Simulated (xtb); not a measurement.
**Polarizability calculation, with input and output: BSiH₅SO**

System: BSiH₅SO, SMILES [SiH3]OBS.
Method: PTB (xtb 6.7.1 later snapshot).

The geometry comes from this level: PBE0-D4/def2-TZVP.

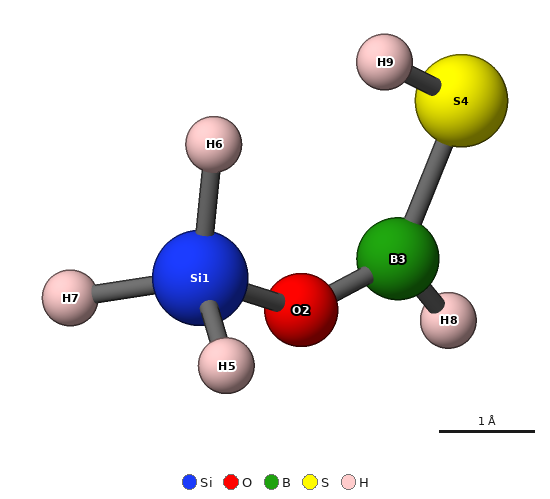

Fig. 1: The input geometry (ball-and-stick view, seen at a tilt; atoms are numbered from 1 in the order of the input).

## Input (geom.xyz)
```
9

Si    -1.069100     0.757000     0.432800
O     -0.404200    -0.733600     0.218200
B      0.708000    -1.344600    -0.237300
S      2.161400    -0.516500    -0.921100
H     -1.264100     0.969400     1.885600
H     -0.187200     1.824700    -0.110500
H     -2.368900     0.781400    -0.276000
H      0.775700    -2.538400    -0.201900
H      1.736700     0.754300    -0.806900
```

Run on 1 thread of Arm Neoverse V2, 24 GiB of memory available, shared host.

Launched with:
```bash
xtb geom.xyz --ptb --alpha > xtb.out 2> xtb.err
```

## What the program printed
```
* xtb version 6.7.1
   ID    Z sym.   atoms
    1   14 Si     1
    2    8 O      2
    3    5 B      3
    4   16 S      4
    5    1 H      5-9

           -------------------------------------------------
          |                Calculation Setup                |
           -------------------------------------------------

          program call               : xtb geom.xyz --ptb --alpha
          coordinate file            : geom.xyz
          omp threads                :                     1

           -------------------------------------------------
          |                      P T B                      |
           -------------------------------------------------

                              @@@ @

          ...................................................
          :                      SETUP                      :
          :.................................................:
          :  # atomic orbitals                  77          :
          :  # shells                           35          :
          :  # electrons                        24          :
          :  # open shells                       0          :
          :  max. iterations                     2          :
          :  Hamiltonian                       PTB          :
          :  PC potential                    false          :
          :  electronic temp.          300.0000000     K    :
          :  -> integral cutoff          0.2500000E+02      :
          :  verbosity level                     2          :
          ...................................................

          --- Calculation progress: ---
              1st iteration...
              2nd iteration...
          --- Two-step SCF done. ---

           -------------------------------------------------
          |                Property Printout                |
           -------------------------------------------------

    * Orbital Energies and Occupations

         #    Occupation            Energy/Eh            Energy/eV
      -------------------------------------------------------------
         1        2.0000           -1.1836283             -32.2082
         2        2.0000           -0.8221836             -22.3728
         3        2.0000           -0.7722243             -21.0133
         4        2.0000           -0.6277598             -17.0822
         5        2.0000           -0.5438563             -14.7991
         6        2.0000           -0.5298368             -14.4176
         7        2.0000           -0.5170196             -14.0688
         8        2.0000           -0.4341372             -11.8135
         9        2.0000           -0.4100725             -11.1586
        10        2.0000           -0.3829109             -10.4195
        11        2.0000           -0.3778623             -10.2822
        12        2.0000           -0.3570756              -9.7165 (HOMO)
        13                          0.1052192               2.8632 (LUMO)
        14                          0.1156793               3.1478
        15                          0.1510422               4.1101
        16                          0.1959147               5.3311
        17                          0.2490625               6.7773
        18                          0.2595786               7.0635
        19                          0.2675697               7.2809
        20                          0.2966749               8.0729
        21                          0.3068020               8.3485
        22                          0.3564137               9.6985
        23                          0.3658194               9.9545
       ...                                ...                  ...
        77                        185.1569697            5038.3776
      -------------------------------------------------------------
                  HL-Gap            0.4622948 Eh           12.5797 eV
             Fermi-level            0.0000000 Eh            0.0000 eV

    * Atomic partial charges (q)     Shell populations (p)
    ------------------------------------------------------------------------------------
      #  sym   q                     1          2          3          4          5
    ------------------------------------------------------------------------------------
      1  Si    0.56622               0.62667    0.18285    1.73347    0.44260    0.44819
      2  O    -0.27991               1.06658    0.36539    3.48511    1.31896    0.04387
      3  B    -0.18774               0.52978    0.19675    1.49201    0.45060    0.51861
      4  S     0.20850               1.07961    0.38802    3.28838    0.91601    0.11948
      5  H    -0.07230               0.77981    0.23255    0.05993
      6  H    -0.08467               0.77901    0.24255    0.06311
      7  H    -0.07129               0.77906    0.23248    0.05975
      8  H    -0.02813               0.74748    0.19566    0.08498
      9  H    -0.05069               0.66821    0.16902    0.21345
    ------------------------------------------------------------------------------------
      total:   0.00000

Wiberg/Mayer (AO) data.
largest (>0.10) Wiberg bond orders for each atom

 ---------------------------------------------------------------------------
     #   Z sym  total        # sym  WBO       # sym  WBO       # sym  WBO
 ---------------------------------------------------------------------------
     1  14      3.743 --     7      0.953     5      0.952     2      0.918
                             6      0.916
     2   8      2.413 --     3      1.337     1      0.918
     3   5      3.634 --     2      1.337     4      1.227     8      0.957
     4  16      2.315 --     3      1.227     9      1.029
     5   1      1.022 --     1      0.952
     6   1      1.030 --     1      0.916
     7   1      1.022 --     1      0.953
     8   1      1.041 --     3      0.957
     9   1      1.121 --     4      1.029
 ---------------------------------------------------------------------------

Topologies differ in total number of bonds
Writing topology from bond orders to xtbtopo.mol

 --------------------------------------
    Molecular dipole moment (a.u.)
    X        Y        Z
 --------------------------------------
   -0.3332   0.6564   0.1098
 --------------------------------------
    Total dipole moment (a.u. / Debye):
    0.7443   1.8919

 --------------------------------------
    Molecular quadrupole tensor: (a.u.)
         X         Y         Z
    X   -1.5518
    Y    2.4793    1.2499
    Z    2.9086   -0.9876    0.3019

 --------------------------------------
    Numerical polarizability tensor: (a.u.)
         X         Y         Z
    X   55.7623   -0.8347   -6.8401
    Y   -0.8347   56.9100   -0.5648
    Z   -6.8401   -0.5648   43.1492
 --------------------------------------
    Total isotropic dipole polarizability (a.u. / Å³):
   51.9405   7.6968

------------------------------------------------------------------------
------------------------------------------------------------------------
 total:
 *  cpu-time:     0 d,  0 h,  0 min,  0.022 sec
 * ratio c/w:     1.000 speedup
 SCF:
 *  cpu-time:     0 d,  0 h,  0 min,  0.021 sec
 * ratio c/w:     1.000 speedup
```

## Standard error
```
normal termination of xtb
```

## Key numbers

```tsv
quantity	value
outcome	converged
electrons treated	24
HOMO	−9.72 eV
LUMO	2.86 eV
dipole moment	1.89 D
peak memory	0.074 GiB
```
